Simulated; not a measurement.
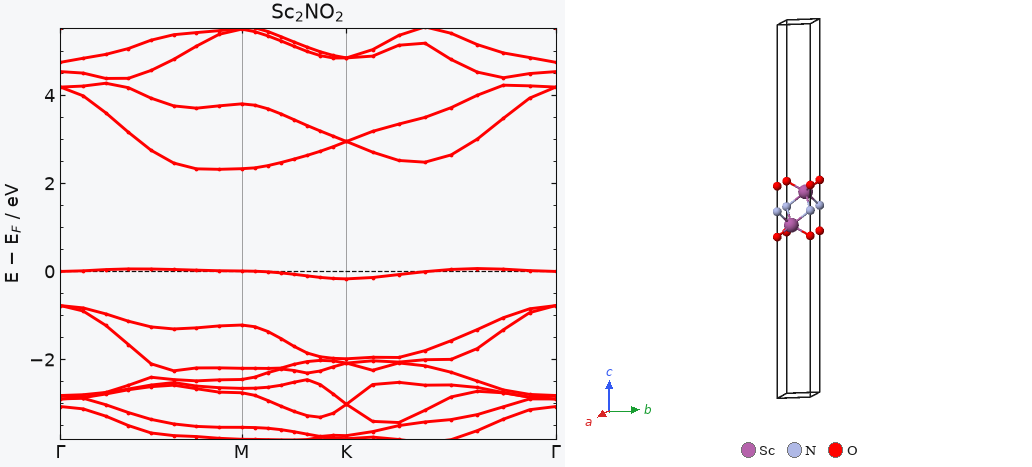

Band structure, beside the structure. Energies are counted from the Fermi level.

The input:

```
crystal:
  lattice:
    - [3.0642760605, 0.0, 0.0]
    - [-1.5321380303, 2.6537409126, 0.0]
    - [0.0, 0.0, 34.0]
  atoms:
    - { symbol: Sc, position: [0.3333333333, 0.6666666667, 0.5418872634] }
    - { symbol: Sc, position: [0.6666666667, 0.3333333333, 0.4581127366] }
    - { symbol: "N", position: [0.0, 0.0, 0.5] }
    - { symbol: O, position: [0.0, 0.0, 0.5682039312] }
    - { symbol: O, position: [0.0, 0.0, 0.4317960688] }
  periodic: [true, true, false]
basis:
  ecutwfc: 420
kpoints:
  mp_grid: { grid: [12, 12, 1] }
  band_path:
    path:
      - [0, 0, 0]
      - [0.5, 0, 0]
      - [0.3333333333333, 0.3333333333333, 0]
      - [0, 0, 0]
    npoints: 8
hamiltonian:
  xc: pbe
  dispersion: d3bj
scf:
  occupations: { method: gaussian, width: 0.1 }
output:
  forces: true
  stress: true
  eigenvalues: true
  write_density: true
  write_potential: true
  elf: true
  volumetric_format: npy
relax:
  adjacent_minimum: "off"
  f_tol: 0.01
  max_steps: 40
```

Launched with:
```bash
dft run input.yaml --threads 1 --pin off --max-ram 3072MiB --backend cpu --events-out ev --progress --plain --runs-dir out
```

> Is there a gap at the Fermi level?

A metal: bands cross the Fermi level along this path.

The electron count is odd and the run has no spin polarisation, so a magnetic state may lie lower.

Time and hardware: the PBE+D3(BJ) relaxation behind this (5 atoms in its input) took 62 s on one thread (processor not recorded). The program was a development build.
